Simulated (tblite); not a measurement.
## Geometry relaxation of CH₂BCl₂

- system: CH₂BCl₂, multiplicity 2, SMILES [CH2]B(Cl)Cl
- method: GFN2-xTB geometry optimisation, gas phase (tblite 0.8.0)

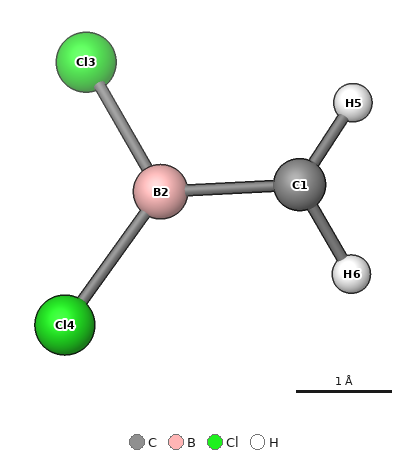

Figure 1. The starting structure (ball-and-stick view, seen at a tilt; atoms are numbered from 1 in the order of the input).

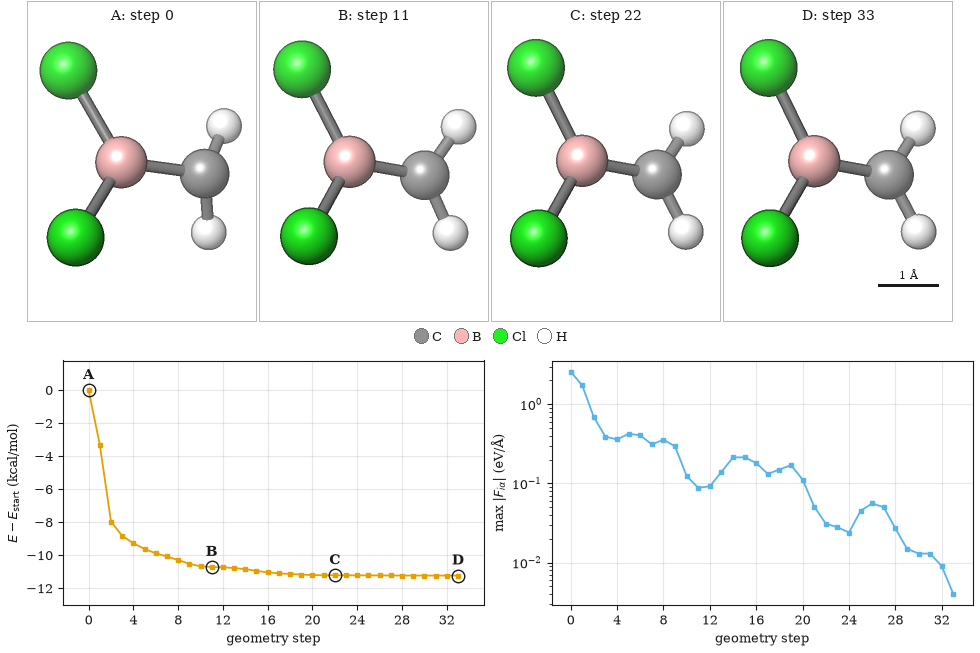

Figure 2. Frames of the relaxation (ball-and-stick view, seen at a tilt) above the curves, on which the letters mark them (steps are counted from 0).

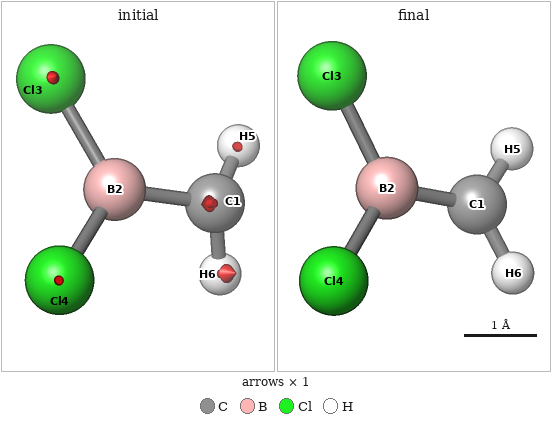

Figure 3. Before (left) and after (right) the relaxation, at one scale (ball-and-stick view, seen at a tilt). The red arrows give the displacements, at true length. After 33 geometry steps the energy has fallen by 11.2 kcal/mol. The largest force component goes from 2.6 to 0.004 eV/Å. The largest move after the best rigid fit is that of H6, 0.36 Å. By element the largest moves are H 0.36 Å, C 0.29 Å, Cl 0.19 Å, B 0.07 Å. Among the contacts that change: B2–Cl3 1.785 → 1.742 Å, C1–H6 1.120 → 1.077 Å, C1–B2 1.534 → 1.494 Å, B2–Cl4 1.765 → 1.742 Å. Among the angles that change: B2–C1–H6 110.7° → 122.9°, B2–C1–H5 115.1° → 122.9°, H5–C1–H6 109.3° → 114.2°. (Atoms are counted from 1 in the order of the input.)

The input and output of the run follow.

## Input
```
{"job": {"kind": "relax", "xc": "GFN2-xTB", "basis": "xTB"}, "charge": 0, "multiplicity": 2}
C     -0.718200    -0.195800    -0.021300
B      0.770000     0.176000    -0.048400
Cl     2.042700    -1.075200    -0.010900
Cl     1.301000     1.858800    -0.040000
H     -0.932800    -1.264100    -0.148800
H     -1.286100     0.390000    -0.788400
```

The first line tells a small driver script what to run in tblite; the rest is the geometry in Å.

Run as:
```bash
OMP_NUM_THREADS=1 python <driver script> task.json out
```

## Log
```
step      E/eV     max force
  0    -366.34125    2.770
  1    -366.48479    2.073
  2    -366.68643    0.871
  3    -366.72384    0.460
  4    -366.74307    0.501
  5    -366.75812    0.454
  6    -366.76966    0.423
  7    -366.77783    0.312
  8    -366.78728    0.370
  9    -366.79716    0.310
 10    -366.80367    0.170
 11    -366.80558    0.108
 12    -366.80635    0.112
 13    -366.80819    0.141
 14    -366.81117    0.229
 15    -366.81566    0.288
 16    -366.81950    0.225
 17    -366.82207    0.150
 18    -366.82388    0.165
 19    -366.82543    0.185
 20    -366.82668    0.135
 21    -366.82721    0.055
 22    -366.82735    0.039
 23    -366.82741    0.029
 24    -366.82746    0.026
 25    -366.82757    0.046
 26    -366.82767    0.061
 27    -366.82782    0.059
 28    -366.82791    0.034
 29    -366.82795    0.015
 30    -366.82796    0.013
 31    -366.82797    0.013
 32    -366.82799    0.011
 33    -366.82799    0.005
```

## Trajectory as extended XYZ (Å, eV, eV/Å), 33 of the 34 frames kept, from step=0 to step=33
```
6
Properties=species:S:1:pos:R:3:forces:R:3 step=0 energy=-366.34125
C    -0.7182   -0.1958   -0.0213    0.9630  -0.2410  -2.5860
B     0.7700    0.1760   -0.0484    0.0990   0.1760   0.7750
Cl    2.0427   -1.0752   -0.0109   -0.6230   0.4980  -0.0090
Cl    1.3010    1.8588   -0.0400   -0.1760  -0.6090  -0.1060
H    -0.9328   -1.2641   -0.1488   -0.2520   0.5040   0.6090
H    -1.2861    0.3900   -0.7884   -0.0110  -0.3270   1.3170
6
Properties=species:S:1:pos:R:3:forces:R:3 step=1 energy=-366.48479
C    -0.7044   -0.1992   -0.0582    1.0950  -0.3350  -1.7280
B     0.7715    0.1786   -0.0373    0.0960   0.0990   0.5550
Cl    2.0338   -1.0681   -0.0110   -0.4650   0.3590   0.0380
Cl    1.2984    1.8501   -0.0415   -0.1220  -0.3960  -0.0700
H    -0.9364   -1.2569   -0.1401   -0.2530   0.2170   0.4760
H    -1.2862    0.3853   -0.7696   -0.3500   0.0560   0.7290
6
Properties=species:S:1:pos:R:3:forces:R:3 step=2 energy=-366.68643
C    -0.6482   -0.2161   -0.1533    0.3940  -0.4570  -0.4490
B     0.7764    0.1842   -0.0071    0.3150  -0.0170   0.0370
Cl    2.0086   -1.0486   -0.0093    0.0760  -0.0980   0.1620
Cl    1.2918    1.8282   -0.0454    0.0380   0.2310   0.0190
H    -0.9495   -1.2439   -0.1145   -0.1380  -0.1950   0.2240
H    -1.3025    0.3859   -0.7282   -0.6860   0.5360   0.0060
6
Properties=species:S:1:pos:R:3:forces:R:3 step=3 energy=-366.72384
C    -0.6240   -0.2297   -0.1935   -0.2060  -0.0960  -0.3530
B     0.7840    0.1858    0.0035    0.2320  -0.0680  -0.1620
Cl    2.0019   -1.0441   -0.0058    0.3030  -0.2570   0.2080
Cl    1.2903    1.8253   -0.0463    0.0800   0.3900   0.0520
H    -0.9561   -1.2428   -0.1020   -0.0650  -0.2460   0.1220
H    -1.3194    0.3951   -0.7136   -0.3430   0.2770   0.1320
6
Properties=species:S:1:pos:R:3:forces:R:3 step=4 energy=-366.74307
C    -0.6143   -0.2382   -0.2254   -0.2940   0.0370  -0.1590
B     0.7922    0.1855    0.0069    0.0000  -0.1120  -0.3300
Cl    2.0035   -1.0460    0.0001    0.3600  -0.2600   0.2330
Cl    1.2908    1.8304   -0.0459    0.0690   0.3300   0.0740
H    -0.9612   -1.2462   -0.0923    0.0100  -0.1050   0.0200
H    -1.3343    0.4043   -0.7011   -0.1450   0.1100   0.1620
6
Properties=species:S:1:pos:R:3:forces:R:3 step=5 energy=-366.75812
C    -0.6136   -0.2438   -0.2480   -0.1860   0.1200  -0.0040
B     0.7975    0.1829    0.0017   -0.1180  -0.1100  -0.4240
Cl    2.0122   -1.0529    0.0089    0.2590  -0.1290   0.2330
Cl    1.2926    1.8409   -0.0440    0.0150   0.1060   0.0790
H    -0.9642   -1.2507   -0.0857    0.0480   0.0370  -0.0640
H    -1.3479    0.4134   -0.6906   -0.0170  -0.0230   0.1800
6
Properties=species:S:1:pos:R:3:forces:R:3 step=6 energy=-366.76966
C    -0.6186   -0.2451   -0.2593    0.0080   0.1130   0.0690
B     0.7992    0.1785   -0.0122   -0.0930  -0.0730  -0.4060
Cl    2.0247   -1.0611    0.0201    0.0800   0.0490   0.2060
Cl    1.2945    1.8513   -0.0409   -0.0480  -0.1460   0.0620
H    -0.9649   -1.2541   -0.0835    0.0440   0.1310  -0.1090
H    -1.3583    0.4203   -0.6819    0.0100  -0.0740   0.1780
6
Properties=species:S:1:pos:R:3:forces:R:3 step=7 energy=-366.77783
C    -0.6227   -0.2440   -0.2640    0.1160   0.0630   0.0650
B     0.7993    0.1740   -0.0301    0.0040  -0.0300  -0.3110
Cl    2.0353   -1.0662    0.0318   -0.0580   0.1670   0.1650
Cl    1.2950    1.8563   -0.0375   -0.0840  -0.2910   0.0320
H    -0.9645   -1.2546   -0.0845    0.0280   0.1580  -0.1190
H    -1.3657    0.4242   -0.6735   -0.0060  -0.0680   0.1680
6
Properties=species:S:1:pos:R:3:forces:R:3 step=8 energy=-366.78728
C    -0.6245   -0.2421   -0.2706    0.1420   0.0110   0.0310
B     0.8005    0.1683   -0.0564    0.1220   0.0120  -0.1600
Cl    2.0461   -1.0686    0.0490   -0.1640   0.2410   0.1060
Cl    1.2938    1.8563   -0.0330   -0.0980  -0.3570  -0.0140
H    -0.9639   -1.2522   -0.0874    0.0100   0.1350  -0.1160
H    -1.3754    0.4280   -0.6594   -0.0120  -0.0430   0.1510
6
Properties=species:S:1:pos:R:3:forces:R:3 step=9 energy=-366.79716
C    -0.6228   -0.2399   -0.2802    0.0860  -0.0190  -0.0090
B     0.8041    0.1625   -0.0870    0.1830   0.0270   0.0060
Cl    2.0541   -1.0660    0.0697   -0.1940   0.2300   0.0440
Cl    1.2905    1.8488   -0.0286   -0.0770  -0.2940  -0.0620
H    -0.9633   -1.2467   -0.0920   -0.0010   0.0560  -0.1020
H    -1.3861    0.4311   -0.6397    0.0020   0.0000   0.1240
6
Properties=species:S:1:pos:R:3:forces:R:3 step=10 energy=-366.80367
C    -0.6184   -0.2386   -0.2889    0.0000  -0.0300  -0.0230
B     0.8093    0.1593   -0.1066    0.1200   0.0010   0.0870
Cl    2.0548   -1.0590    0.0843   -0.1150   0.1240   0.0170
Cl    1.2865    1.8370   -0.0271   -0.0260  -0.1100  -0.0850
H    -0.9630   -1.2411   -0.0968    0.0030  -0.0330  -0.0880
H    -1.3925    0.4322   -0.6227    0.0190   0.0480   0.0920
6
Properties=species:S:1:pos:R:3:forces:R:3 step=11 energy=-366.80558
C    -0.6157   -0.2389   -0.2933   -0.0330  -0.0260  -0.0040
B     0.8125    0.1586   -0.1095    0.0130  -0.0230   0.0730
Cl    2.0518   -1.0538    0.0884   -0.0240   0.0280   0.0250
Cl    1.2847    1.8305   -0.0284    0.0080   0.0180  -0.0820
H    -0.9631   -1.2394   -0.0995    0.0100  -0.0620  -0.0880
H    -1.3935    0.4329   -0.6154    0.0260   0.0650   0.0750
6
Properties=species:S:1:pos:R:3:forces:R:3 step=12 energy=-366.80635
C    -0.6150   -0.2396   -0.2953   -0.0310  -0.0140   0.0140
B     0.8137    0.1580   -0.1086   -0.0440  -0.0230   0.0530
Cl    2.0502   -1.0517    0.0899    0.0170  -0.0130   0.0330
Cl    1.2842    1.8288   -0.0304    0.0150   0.0530  -0.0770
H    -0.9630   -1.2400   -0.1017    0.0120  -0.0620  -0.0920
H    -1.3935    0.4343   -0.6118    0.0310   0.0590   0.0690
6
Properties=species:S:1:pos:R:3:forces:R:3 step=13 energy=-366.80819
C    -0.6147   -0.2415   -0.2984   -0.0060   0.0070   0.0490
B     0.8150    0.1561   -0.1060   -0.1400  -0.0040   0.0120
Cl    2.0478   -1.0476    0.0946    0.0870  -0.0850   0.0470
Cl    1.2837    1.8267   -0.0367    0.0210   0.0930  -0.0670
H    -0.9624   -1.2431   -0.1093    0.0080  -0.0490  -0.1010
H    -1.3927    0.4392   -0.6019    0.0310   0.0380   0.0590
6
Properties=species:S:1:pos:R:3:forces:R:3 step=14 energy=-366.81117
C    -0.6153   -0.2443   -0.3013    0.0230   0.0330   0.0840
B     0.8151    0.1525   -0.1034   -0.2130   0.0410  -0.0260
Cl    2.0460   -1.0423    0.1049    0.1520  -0.1610   0.0590
Cl    1.2830    1.8246   -0.0489    0.0160   0.1110  -0.0560
H    -0.9610   -1.2496   -0.1257   -0.0070  -0.0160  -0.1100
H    -1.3912    0.4488   -0.5834    0.0280  -0.0090   0.0490
6
Properties=species:S:1:pos:R:3:forces:R:3 step=15 energy=-366.81566
C    -0.6178   -0.2480   -0.3019    0.0580   0.0490   0.1010
B     0.8128    0.1471   -0.1012   -0.2130   0.1020  -0.0440
Cl    2.0461   -1.0360    0.1243    0.1820  -0.2140   0.0620
Cl    1.2820    1.8226   -0.0707   -0.0020   0.0960  -0.0440
H    -0.9585   -1.2611   -0.1571   -0.0350   0.0560  -0.1110
H    -1.3880    0.4652   -0.5511    0.0100  -0.0900   0.0370
6
Properties=species:S:1:pos:R:3:forces:R:3 step=16 energy=-366.81950
C    -0.6210   -0.2501   -0.2978    0.0790   0.0240   0.0750
B     0.8085    0.1436   -0.1013   -0.0960   0.1180  -0.0140
Cl    2.0493   -1.0334    0.1434    0.1270  -0.1810   0.0430
Cl    1.2808    1.8218   -0.0914   -0.0200   0.0560  -0.0380
H    -0.9563   -1.2706   -0.1889   -0.0580   0.1240  -0.0950
H    -1.3846    0.4784   -0.5217   -0.0320  -0.1410   0.0280
6
Properties=species:S:1:pos:R:3:forces:R:3 step=18 energy=-366.82388
C    -0.6212   -0.2501   -0.2891    0.0380   0.0270  -0.0040
B     0.8044    0.1456   -0.1029    0.1500   0.0230   0.0660
Cl    2.0566   -1.0388    0.1603   -0.0400  -0.0180  -0.0050
Cl    1.2787    1.8233   -0.1089   -0.0220   0.0050  -0.0330
H    -0.9574   -1.2717   -0.2186   -0.0560   0.0670  -0.0460
H    -1.3844    0.4814   -0.4984   -0.0710  -0.1030   0.0220
6
Properties=species:S:1:pos:R:3:forces:R:3 step=19 energy=-366.82543
C    -0.6190   -0.2494   -0.2864    0.0080   0.0180  -0.0180
B     0.8056    0.1477   -0.1002    0.1700  -0.0320   0.0660
Cl    2.0584   -1.0421    0.1656   -0.0770   0.0360  -0.0140
Cl    1.2774    1.8244   -0.1166   -0.0070   0.0040  -0.0240
H    -0.9597   -1.2698   -0.2306   -0.0250   0.0310  -0.0250
H    -1.3860    0.4789   -0.4895   -0.0700  -0.0560   0.0150
6
Properties=species:S:1:pos:R:3:forces:R:3 step=20 energy=-366.82668
C    -0.6161   -0.2491   -0.2858   -0.0320   0.0280  -0.0150
B     0.8091    0.1486   -0.0965    0.1120  -0.0640   0.0400
Cl    2.0589   -1.0440    0.1731   -0.0750   0.0550  -0.0140
Cl    1.2758    1.8252   -0.1266    0.0130   0.0080  -0.0110
H    -0.9622   -1.2683   -0.2456    0.0130   0.0080  -0.0100
H    -1.3889    0.4774   -0.4763   -0.0310  -0.0350   0.0100
6
Properties=species:S:1:pos:R:3:forces:R:3 step=21 energy=-366.82721
C    -0.6150   -0.2484   -0.2847    0.0020  -0.0050  -0.0050
B     0.8120    0.1480   -0.0929    0.0190  -0.0510   0.0090
Cl    2.0572   -1.0436    0.1764   -0.0370   0.0290  -0.0040
Cl    1.2752    1.8253   -0.1327    0.0250   0.0150  -0.0020
H    -0.9630   -1.2676   -0.2545    0.0320   0.0050  -0.0010
H    -1.3898    0.4760   -0.4693   -0.0410   0.0070   0.0020
6
Properties=species:S:1:pos:R:3:forces:R:3 step=22 energy=-366.82735
C    -0.6144   -0.2487   -0.2865   -0.0270   0.0280   0.0020
B     0.8134    0.1463   -0.0932   -0.0190  -0.0160  -0.0030
Cl    2.0565   -1.0424    0.1797   -0.0130   0.0040   0.0000
Cl    1.2753    1.8252   -0.1355    0.0250   0.0090   0.0000
H    -0.9626   -1.2677   -0.2586    0.0310   0.0000  -0.0030
H    -1.3917    0.4771   -0.4636    0.0030  -0.0250   0.0030
6
Properties=species:S:1:pos:R:3:forces:R:3 step=23 energy=-366.82741
C    -0.6149   -0.2482   -0.2858    0.0010   0.0040   0.0020
B     0.8133    0.1458   -0.0928   -0.0280   0.0050  -0.0050
Cl    2.0557   -1.0419    0.1789   -0.0020  -0.0090   0.0030
Cl    1.2758    1.8252   -0.1352    0.0220   0.0050   0.0000
H    -0.9618   -1.2677   -0.2581    0.0250  -0.0010  -0.0020
H    -1.3914    0.4766   -0.4648   -0.0190  -0.0050   0.0010
6
Properties=species:S:1:pos:R:3:forces:R:3 step=24 energy=-366.82746
C    -0.6153   -0.2479   -0.2855    0.0050  -0.0020   0.0000
B     0.8128    0.1454   -0.0931   -0.0170   0.0200  -0.0020
Cl    2.0553   -1.0418    0.1787   -0.0020  -0.0110   0.0030
Cl    1.2766    1.8254   -0.1349    0.0180  -0.0030  -0.0010
H    -0.9609   -1.2677   -0.2579    0.0190  -0.0030  -0.0020
H    -1.3919    0.4763   -0.4651   -0.0240  -0.0010   0.0010
6
Properties=species:S:1:pos:R:3:forces:R:3 step=25 energy=-366.82757
C    -0.6159   -0.2470   -0.2852    0.0060  -0.0090  -0.0040
B     0.8119    0.1453   -0.0933    0.0070   0.0450   0.0030
Cl    2.0545   -1.0420    0.1791   -0.0070  -0.0110   0.0010
Cl    1.2786    1.8258   -0.1351    0.0100  -0.0180  -0.0010
H    -0.9585   -1.2676   -0.2585    0.0080  -0.0110  -0.0010
H    -1.3939    0.4754   -0.4648   -0.0240   0.0030   0.0020
6
Properties=species:S:1:pos:R:3:forces:R:3 step=26 energy=-366.82767
C    -0.6164   -0.2461   -0.2849    0.0030  -0.0110  -0.0060
B     0.8112    0.1459   -0.0932    0.0230   0.0560   0.0040
Cl    2.0533   -1.0425    0.1798   -0.0130  -0.0070   0.0000
Cl    1.2811    1.8260   -0.1359    0.0040  -0.0260   0.0000
H    -0.9558   -1.2677   -0.2600    0.0010  -0.0160   0.0000
H    -1.3967    0.4742   -0.4636   -0.0170   0.0040   0.0030
6
Properties=species:S:1:pos:R:3:forces:R:3 step=27 energy=-366.82782
C    -0.6170   -0.2448   -0.2847   -0.0010  -0.0100  -0.0070
B     0.8103    0.1479   -0.0925    0.0310   0.0500   0.0020
Cl    2.0509   -1.0434    0.1811   -0.0200  -0.0010  -0.0010
Cl    1.2852    1.8260   -0.1376   -0.0020  -0.0230   0.0010
H    -0.9514   -1.2681   -0.2628   -0.0060  -0.0180   0.0020
H    -1.4013    0.4721   -0.4612   -0.0030   0.0020   0.0040
6
Properties=species:S:1:pos:R:3:forces:R:3 step=28 energy=-366.82791
C    -0.6173   -0.2441   -0.2848   -0.0010  -0.0070  -0.0040
B     0.8100    0.1501   -0.0918    0.0210   0.0270  -0.0040
Cl    2.0488   -1.0440    0.1817   -0.0200   0.0010  -0.0010
Cl    1.2880    1.8257   -0.1387   -0.0020  -0.0070   0.0020
H    -0.9485   -1.2686   -0.2645   -0.0070  -0.0130   0.0020
H    -1.4043    0.4706   -0.4597    0.0080  -0.0010   0.0040
6
Properties=species:S:1:pos:R:3:forces:R:3 step=29 energy=-366.82795
C    -0.6172   -0.2440   -0.2851    0.0010  -0.0030   0.0000
B     0.8101    0.1514   -0.0916    0.0050   0.0060  -0.0080
Cl    2.0477   -1.0442    0.1817   -0.0150   0.0000   0.0010
Cl    1.2888    1.8254   -0.1388    0.0010   0.0080   0.0020
H    -0.9478   -1.2689   -0.2646   -0.0030  -0.0060   0.0010
H    -1.4050    0.4701   -0.4594    0.0110  -0.0030   0.0040
6
Properties=species:S:1:pos:R:3:forces:R:3 step=30 energy=-366.82796
C    -0.6171   -0.2442   -0.2853    0.0030  -0.0020   0.0010
B     0.8102    0.1518   -0.0917   -0.0030  -0.0030  -0.0080
Cl    2.0473   -1.0441    0.1815   -0.0100  -0.0020   0.0020
Cl    1.2888    1.8254   -0.1385    0.0020   0.0130   0.0020
H    -0.9479   -1.2692   -0.2642   -0.0010  -0.0010   0.0010
H    -1.4047    0.4701   -0.4595    0.0090  -0.0040   0.0030
6
Properties=species:S:1:pos:R:3:forces:R:3 step=31 energy=-366.82797
C    -0.6169   -0.2445   -0.2855    0.0030  -0.0010   0.0020
B     0.8104    0.1521   -0.0922   -0.0080  -0.0070  -0.0070
Cl    2.0467   -1.0441    0.1815   -0.0050  -0.0040   0.0020
Cl    1.2888    1.8256   -0.1382    0.0020   0.0130   0.0010
H    -0.9481   -1.2694   -0.2637    0.0020   0.0020   0.0000
H    -1.4043    0.4701   -0.4595    0.0050  -0.0040   0.0020
6
Properties=species:S:1:pos:R:3:forces:R:3 step=32 energy=-366.82799
C    -0.6167   -0.2447   -0.2857    0.0020   0.0000   0.0010
B     0.8105    0.1524   -0.0930   -0.0080  -0.0070  -0.0030
Cl    2.0459   -1.0443    0.1817    0.0000  -0.0040   0.0010
Cl    1.2890    1.8261   -0.1380    0.0000   0.0090   0.0000
H    -0.9479   -1.2696   -0.2636    0.0040   0.0040   0.0000
H    -1.4041    0.4698   -0.4592    0.0020  -0.0020   0.0010
6
Properties=species:S:1:pos:R:3:forces:R:3 step=33 energy=-366.82799
C    -0.6166   -0.2447   -0.2858    0.0010   0.0010   0.0000
B     0.8104    0.1525   -0.0935   -0.0040  -0.0030   0.0000
Cl    2.0453   -1.0445    0.1821    0.0010  -0.0030   0.0010
Cl    1.2894    1.8266   -0.1380   -0.0020   0.0030  -0.0010
H    -0.9475   -1.2697   -0.2638    0.0030   0.0030   0.0000
H    -1.4043    0.4696   -0.4587    0.0000   0.0000   0.0000
```

## Key numbers

- outcome: converged
- total energy: −366.8280 eV
- hardware: 1 CPU thread, shared host
- peak memory: 0.44 GiB

The GFN2-xTB geometry optimisation behind this (6 atoms in its input) needed 0.13 s on one thread of Arm Neoverse V1. The machine was shared with other jobs.
